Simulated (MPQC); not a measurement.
# NH3S (Thiohydroxylamine): levels of theory compared

Wanted: a comparison of 6 runs (HF/STO-3G, HF/3-21G, HF/def2-SVP, B3LYP/6-31G**, PBE0/6-311G**, MP2/6-31G) of NH3S (Thiohydroxylamine). 

Program for the calculation: MPQC 2.3.1.

1 further run of the same task is left out (set aside as unsound or not needed).

### 1 The molecule

The species is NH3S (5 atoms), meant as a singlet with charge 0. SMILES: `NS`. Geometry: relaxed at GFN2-xTB. This is one conformer, not always the lowest.

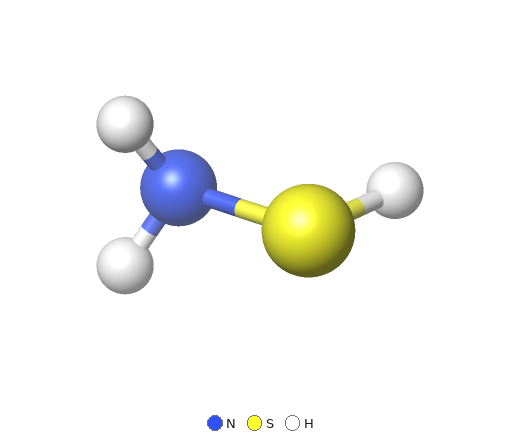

Viewed from a chosen angle; nitrogen blue, sulfur yellow, hydrogen white.

### 2 Energy and forces at HF/STO-3G (run 1)

File input.in:

```
molecule<Molecule>: (
  symmetry = c1
  unit = angstrom
  { atoms geometry } = {
    N  [ -0.162760    -0.507400    -0.231700 ]
    S  [ 0.168270     0.954370     0.610330 ]
    H  [ 0.015040    -1.300690     0.375430 ]
    H  [ -1.135990    -0.524720    -0.519210 ]
    H  [ 1.115440     1.378440    -0.234860 ]
  }
)
basis<GaussianBasisSet>: (
  name = "STO-3G"
  molecule = $:molecule
  basisdir = "."
  puream = yes
)
mpqc: (
  checkpoint = no
  savestate = no
  restart = no
  do_energy = yes
  do_gradient = yes
  optimize = no
  mole<CLHF>: (
    molecule = $:molecule
    basis = $:basis
    total_charge = 0
    memory = 1000000000
    print_evals = yes
    print_npa = yes
    maxiter = 120
    value_accuracy = 1e-08
    guess_wavefunction<CLHF>: (
      molecule = $:molecule
      total_charge = 0
      memory = 1000000000
      value_accuracy = 1e-3
      basis<GaussianBasisSet>: (
        name = "STO-3G"
        molecule = $:molecule
      )
    )
  )
)
```

The basis set STO-3G is read from a file made from the Basis Set Exchange's data (not shown).

Run with:

```
$ mpqc -o input.out input.in
```

Output:

```text
MPQC: Massively Parallel Quantum Chemistry
[...]
      CLSCF::init: total charge = 0
[...]
      nbasis = 17
[...]
      iter     1 energy = -448.2090129760 delta = 5.58826e-01
[...]
  LUMO is    14   A =   0.439569
  total scf energy = -448.6189220360
[...]
Value of the MolecularEnergy: -448.6189220360
  Gradient of the MolecularEnergy:
      1   -0.0166789010
      2   -0.0098884680
      3    0.0134086326
      4   -0.0045892568
      5   -0.0114044752
      6   -0.0040170568
      7    0.0036780632
      8    0.0145106959
      9   -0.0085496203
     10    0.0157012642
     11    0.0061338655
     12    0.0009884350
[...]
      symmetry = c1
[...]
```

It took 0.18 s on 1 thread of Intel Xeon 6975P-C (Granite Rapids), shared host.

### 3 Energy and forces at HF/3-21G (run 2)

File input.in:

```
molecule<Molecule>: (
   symmetry = c1
   unit = angstrom
   { atoms geometry } = {
      N  [ -0.162760 -0.507400 -0.231700 ]
      S  [ 0.168270 0.954370 0.610330 ]
      H  [ 0.015040 -1.300690 0.375430 ]
      H  [ -1.135990 -0.524720 -0.519210 ]
      H  [ 1.115440 1.378440 -0.234860 ]
   }
)
basis<GaussianBasisSet>: (
   name = "3-21G"
   molecule = $:molecule
   basisdir = "."
   puream = yes
)
mpqc: (
   checkpoint = no
   savestate = no
   restart = no
   do_energy = yes
   do_gradient = yes
   optimize = no
   mole<CLHF>: (
      molecule = $:molecule
      basis = $:basis
      total_charge = 0
      memory = 1000000000
      print_evals = yes
      print_npa = yes
      maxiter = 120
      value_accuracy = 1e-08
      guess_wavefunction<CLHF>: (
         molecule = $:molecule
         total_charge = 0
         memory = 1000000000
         value_accuracy = 1e-3
         basis<GaussianBasisSet>: (
            name = "3-21G"
            molecule = $:molecule
         )
      )
   )
)
```

The basis set 3-21G is read from a file made from the Basis Set Exchange's data (not shown).

Run with:

```
$ mpqc input.in > input.out
```

Output:

```text
MPQC: Massively Parallel Quantum Chemistry
[...]
      CLSCF::init: total charge = 0
[...]
      nbasis = 28
[...]
      iter     1 energy = -450.5121142837 delta = 2.83083e-01
[...]
  LUMO is    14   A =   0.180395
  total scf energy = -451.4056696943
[...]
Value of the MolecularEnergy: -451.4056696943
  Gradient of the MolecularEnergy:
      1    0.0279166126
      2    0.0414688509
      3    0.0004488299
      4   -0.0106153782
      5   -0.0329343304
      6   -0.0149483499
      7   -0.0030579233
      8   -0.0027748224
      9    0.0097184517
     10   -0.0095050135
     11    0.0013790371
     12    0.0048582523
[...]
      symmetry = c1
[...]
```

Run time: 0.28 s. Hardware: 1 thread of Intel Xeon 6975P-C (Granite Rapids), shared host.

Runs 3 to 5 aren't shown in full; the table further down has their settings and results.

### 4 Energy and forces at MP2/6-31G (run 6)

File mol.in:

```
% emacs should use -*- KeyVal -*- mode
molecule<Molecule>: (
  symmetry = c1
  unit = angstrom
  { atoms geometry } = {
    N  [ -0.162760 -0.507400 -0.231700 ]
    S  [ 0.168270 0.954370 0.610330 ]
    H  [ 0.015040 -1.300690 0.375430 ]
    H  [ -1.135990 -0.524720 -0.519210 ]
    H  [ 1.115440 1.378440 -0.234860 ]
  }
)
basis<GaussianBasisSet>: (
  name = "6-31G"
  molecule = $:molecule
  basisdir = "."
  puream = yes
)
mpqc: (
  checkpoint = no
  savestate = no
  restart = no
  do_energy = yes
  do_gradient = yes
  optimize = no
  mole<MBPT2>: (
    molecule = $:molecule
    basis = $:basis
    memory = 1000000000
    method = mp
    nfzc = 6
    reference<CLHF>: (
      molecule = $:molecule
      basis = $:basis
      total_charge = 0
      memory = 1000000000
      print_evals = yes
      maxiter = 120
      value_accuracy = 1e-08
      guess_wavefunction<CLHF>: (
        molecule = $:molecule
        total_charge = 0
        memory = 1000000000
        value_accuracy = 1e-3
        basis<GaussianBasisSet>: (
          name = "STO-3G"
          molecule = $:molecule
        )
      )
    )
  )
)
```

The basis set 6-31G is read from a file made from the Basis Set Exchange's data (not shown).

Run with:

```
$ mpqc -o mol.out mol.in
```

Output:

```text
MPQC: Massively Parallel Quantum Chemistry
[...]
      CLSCF::init: total charge = 0
[...]
      nbasis = 17
[...]
      iter     1 energy = -448.2090129760 delta = 5.58826e-01
[...]
  LUMO is    14   A =   0.155397
  total scf energy = -453.6055531459
[...]
  MP2 correlation energy [au]:         -0.165928692768
  MP2 energy [au]:                   -453.771481838655
[...]
Value of the MolecularEnergy: -453.7714818387
  Gradient of the MolecularEnergy:
      1    0.0239102748
      2    0.0467167357
      3    0.0101509868
      4   -0.0059420933
      5   -0.0460479014
      6   -0.0322789449
      7   -0.0053003451
      8    0.0070304702
      9    0.0044638783
     10    0.0008137007
     11    0.0027026686
     12    0.0093715269
[...]
        symmetry = c1
[...]
```

Run time: 1.1 s. Hardware: 1 thread of Intel Xeon 6975P-C (Granite Rapids), shared host.

### 5 All runs side by side

```csv
run,level,starting guess,integration grid,energy (Eh),HOMO energy (eV),LUMO energy (eV),HOMO–LUMO gap (eV),wall time
1,HF/STO-3G,STO-3G,–,-448.618922,-7.39,11.96,19.35,0.18 s
2,HF/3-21G,3-21G,–,-451.405670,-10.19,4.91,15.09,0.28 s
3,HF/def2-SVP,3-21G,–,-453.529571,-9.91,4.28,14.19,1.4 s
4,B3LYP/6-31G** (spherical functions),STO-2G,xfine,-454.721165,-6.66,0.25,6.91,11 s
5,PBE0/6-311G**,STO-3G,xfine,-454.542961,-7.07,0.10,7.16,20 s
6,MP2/6-31G,STO-3G,–,-453.771482,-10.27,4.23,14.50,1.1 s
```

### 6 What came out

```
                                          quantity          value
                               run 6: total energy  -453.77148 Eh
        run 6: HOMO energy (Hartree–Fock orbitals)      -10.27 eV
        run 6: LUMO energy (Hartree–Fock orbitals)        4.23 eV
      run 6: HOMO–LUMO gap (Hartree–Fock orbitals)       14.50 eV
run 6: correlation energy (6 core orbitals frozen)     -165.9 mEh
                   run 6: largest force on an atom     2.908 eV/Å
```

**Reading.** Over runs 1, 2, 3, 4, 5 the HOMO–LUMO gap runs from 6.91 eV (B3LYP/6-31G**) to 19.35 eV (HF/STO-3G). The two ends differ in method and basis. Totals of different functionals can't be ranked against each other. In run 1 the basis is minimal, so the values are rough. All runs together took 34 s, the longest 20 s.
